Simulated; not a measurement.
# Calculations on BH$_{4}$O$_{3}$

## 1. Relaxation

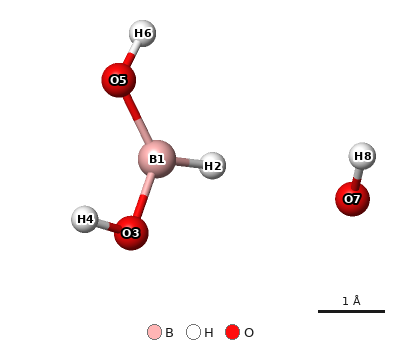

This is the input geometry for a relaxation of BH$_{4}$O$_{3}$ (multiplicity 2). Style: ball-and-stick. Shown at a tilt.

The run was meant to prepare an end point of a later path (reaction) calculation, from a guessed geometry; whether the relaxed structure still is that end point isn't judged here.

Computed with an electronic-structure code, UKS PBE-D4/6-31G*.

Input
```yaml
crystal:
  periodic: [false, false, false]
  atoms:
    - { symbol: B, position_ang: [-0.000934, -0.113889, 0.0221] }
    - { symbol: H, position_ang: [-0.272598, 0.458376, 1.043238] }
    - { symbol: O, position_ang: [1.317453, -0.258239, -0.298619] }
    - { symbol: H, position_ang: [1.4062, -0.715099, -1.16079] }
    - { symbol: O, position_ang: [-0.970068, -0.605525, -0.825567] }
    - { symbol: H, position_ang: [-1.86213, -0.412683, -0.481119] }
    - { symbol: O, position_ang: [0.020256, -0.022856, 3.174928] }
    - { symbol: H, position_ang: [-0.362479, -0.929784, 3.036529] }
magnetization:
  spin_polarized: true
  initial_magnetization: 1
basis:
  gaussian: { orbitals: "6-31G*" }
hamiltonian:
  xc: pbe
  dispersion: d4
relax:
  f_tol: 0.03
  max_steps: 50
```

Command:
```bash
dft run input.yaml --threads 2 --pin off --max-ram 3072MiB --backend cpu --events-out ev --progress --plain --runs-dir out
```

What does the optimiser find from here?

After 20 accepted moves (22 points after the start) the energy has fallen by 79.1 kJ/mol. Largest force component: 0.44 eV/Å at the start, 0.029 eV/Å at the end. The line search rejected the trial steps at points 11, 17 of the run, counted from 0. The largest move after the best rigid fit is that of O7, 1.36 Å. By element the largest moves are O 1.36 Å, H 1.31 Å, B 0.60 Å. Some distances before and after: B1–H2 1.202 → 2.430 Å, H2–O7 2.205 → 0.990 Å, O5–H6 0.976 → 1.000 Å, B1–O5 1.378 → 1.357 Å. New bonds form, among them: H2–O7 (2.20 → 0.99 Å). Bonds break, among them: B1–H2 (1.20 → 2.43 Å). Bond angles that change, for instance: O3–B1–O5 119.8° → 126.1°, B1–O5–H6 110.8° → 108.2°. Cost: 37 s on 2 threads of Arm Neoverse V1, with other jobs on the host, peak memory 0.14 GiB.

Step by step:

| step | E − E(0), kJ/mol | largest force component, eV/Å | note |
| --- | --- | --- | --- |
| 0 | 0.00 | 0.4399 |  |
| 1 | -5.29 | 0.5615 |  |
| 2 | -11.58 | 0.6947 |  |
| 3 | -15.74 | 0.7169 |  |
| 4 | -20.51 | 0.5405 |  |
| 5 | -22.40 | 2.6830 |  |
| 6 | -26.31 | 1.8582 |  |
| 7 | -47.94 | 0.7187 |  |
| 8 | -53.35 | 0.4439 |  |
| 9 | -55.92 | 0.1492 |  |
| 10 | -57.09 | 0.2190 |  |
| 11 | -55.66 | 0.9935 | rejected |
| 12 | -59.01 | 0.2472 |  |
| 13 | -61.15 | 0.2227 |  |
| 14 | -64.24 | 0.2331 |  |
| 15 | -68.46 | 0.5732 |  |
| 16 | -72.17 | 0.6383 |  |
| 17 | -71.35 | 1.6234 | rejected |
| 18 | -75.65 | 0.3242 |  |
| 19 | -77.69 | 0.3905 |  |
| 20 | -78.65 | 0.2904 |  |
| 21 | -78.98 | 0.0866 |  |
| 22 | -79.12 | 0.0286 |  |

Final geometry:

```xyz
8

B     0.5733   -0.2303   -0.1261
H    -0.1893    0.4206    2.0879
O     1.5167   -0.2828   -1.1027
H     1.1437   -0.6727   -1.9282
O    -0.7166   -0.6376   -0.2380
H    -1.1740   -0.4663    0.6341
O    -1.0653    0.0470    2.3597
H    -0.8127   -0.7776    2.8239
```

After the run, drawn alike:

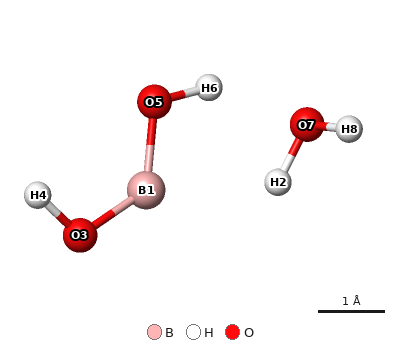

Limits of the set-up: the start holds two separate molecules, 2.2 Å apart at their closest, whose relative position is a soft coordinate.

## 2. Relaxation

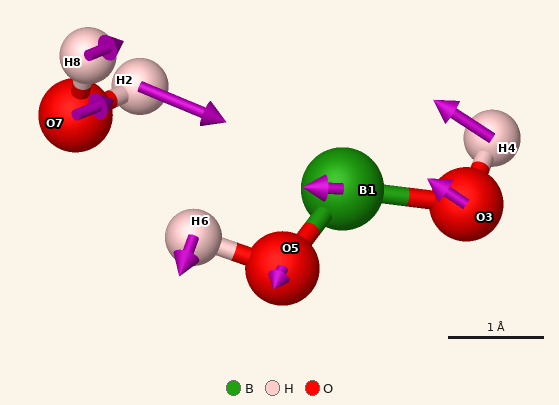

A relaxation of BH₄O₃ (multiplicity 2). The starting structure is drawn; purple arrows show the displacements, 30 times their true length. The two geometries are superimposed by the best rigid fit.

A ball-and-stick model, seen at a tilt.

The run was meant to prepare an end point of a later path (reaction) calculation, from a guessed geometry; whether the relaxed structure still is that end point isn't judged here.

All numbers below come from UKS PBE-D4/6-31G*.

Input
```yaml
crystal:
  periodic: [false, false, false]
  atoms:
    - { symbol: B, position_ang: [0.303903, -0.315175, -0.314986] }
    - { symbol: H, position_ang: [0.061203, 0.082882, 2.028118] }
    - { symbol: O, position_ang: [1.017035, -0.486987, -1.468275] }
    - { symbol: H, position_ang: [1.974957, -0.441486, -1.297825] }
    - { symbol: O, position_ang: [-1.046454, -0.318391, -0.272177] }
    - { symbol: H, position_ang: [-1.324664, -0.172263, 0.675281] }
    - { symbol: O, position_ang: [-0.853027, -0.011149, 2.420712] }
    - { symbol: H, position_ang: [-0.857253, -0.937131, 2.739852] }
magnetization:
  spin_polarized: true
  initial_magnetization: 1
basis:
  gaussian: { orbitals: "6-31G*" }
hamiltonian:
  xc: pbe
  dispersion: d4
relax:
  f_tol: 0.03
  max_steps: 50
```

Launched with:
```bash
dft run input.yaml --threads 2 --pin off --max-ram 3072MiB --backend cpu --events-out ev --progress --plain --runs-dir out
```

Q: Which element moves most?

A: Hydrogen: up to 0.033 Å, against 0.019 Å for oxygen.

Q: Describe the change and its energy.

A: The atom that moves furthest after the best rigid fit is H2 (0.033 Å). By element the largest moves are H 0.033 Å, O 0.019 Å, B 0.015 Å. Near-neighbour distances that change, for instance: H2–O7 0.999 → 0.994 Å. The energy falls by 0.04 kcal/mol in 4 accepted moves (5 points after the start). The largest force component goes from 0.27 to 0.029 eV/Å. The line search rejected the trial step at point 4 of the run, counted from 0.

## 3. Path

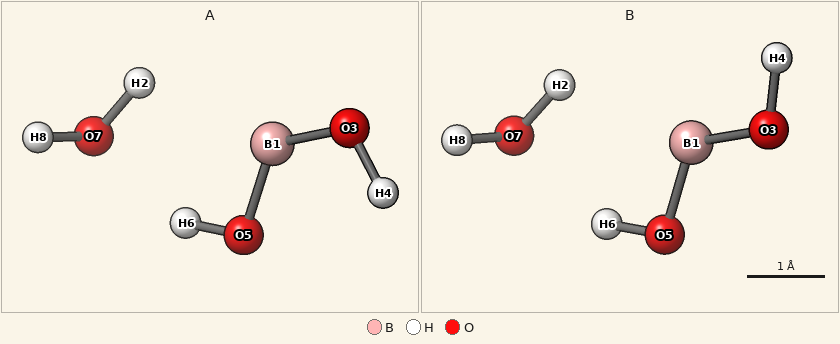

The two relaxed end points of a path for BH4O3 (multiplicity 2). A ball-and-stick model, seen at a tilt.

These are results of UKS PBE-D4/6-31G* in the program, not measurements.

Settings: 7 movable images; climbing image; force threshold 0.05 eV/Å; iteration limit 60.

Start:
```xyz
8

B     0.5965   -0.2622   -0.1067
H    -0.1750    0.3874    2.1046
O     1.5592   -0.3597   -1.0608
H     1.1807   -0.7001   -1.9055
O    -0.7163   -0.5704   -0.2613
H    -1.1829   -0.3878    0.6036
O    -1.0828    0.0728    2.3446
H    -0.9036   -0.7797    2.7923
```

End:
```xyz
8

B     0.3041   -0.3708   -0.2983
H    -0.0272    0.2852    1.9269
O     1.0635   -0.5837   -1.4148
H     1.9974   -0.3624   -1.2485
O    -1.0296   -0.5873   -0.2625
H    -1.3504   -0.3569    0.6542
O    -0.9091    0.1190    2.3541
H    -0.7730   -0.7428    2.7996
```

Question: Predict the minimum-energy path and its barrier.

Answer: The energy climbs by 0.32 eV to image 4 and then falls by 0.32 eV, so the end point sits at +0.01 eV. No bond forms or breaks between the ends. Among the angles between lasting bonds that change up to the highest image: B1–O3–H4 110.7° → 114.8°. The band converged in 20 iterations, with a climbing image at the top. At the top, the vibrational analysis gives one imaginary mode (561i cm⁻¹), as a transition state must have.

Energies of the converged images:

| image | path (Å) | E (eV) |
| --- | --- | --- |
| 0 | 0.00 | 0.000 |
| 1 | 0.29 | 0.012 |
| 2 | 0.58 | 0.060 |
| 3 | 0.87 | 0.204 |
| 4 | 1.17 | 0.323 |
| 5 | 1.42 | 0.236 |
| 6 | 1.68 | 0.098 |
| 7 | 1.94 | 0.023 |
| 8 | 2.20 | 0.006 |

The geometry at the top of the path:

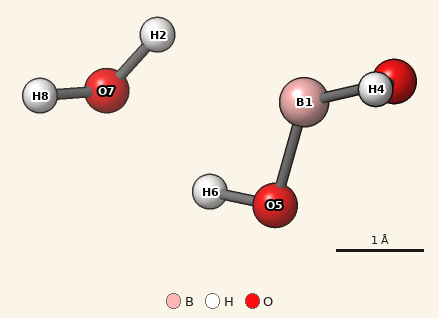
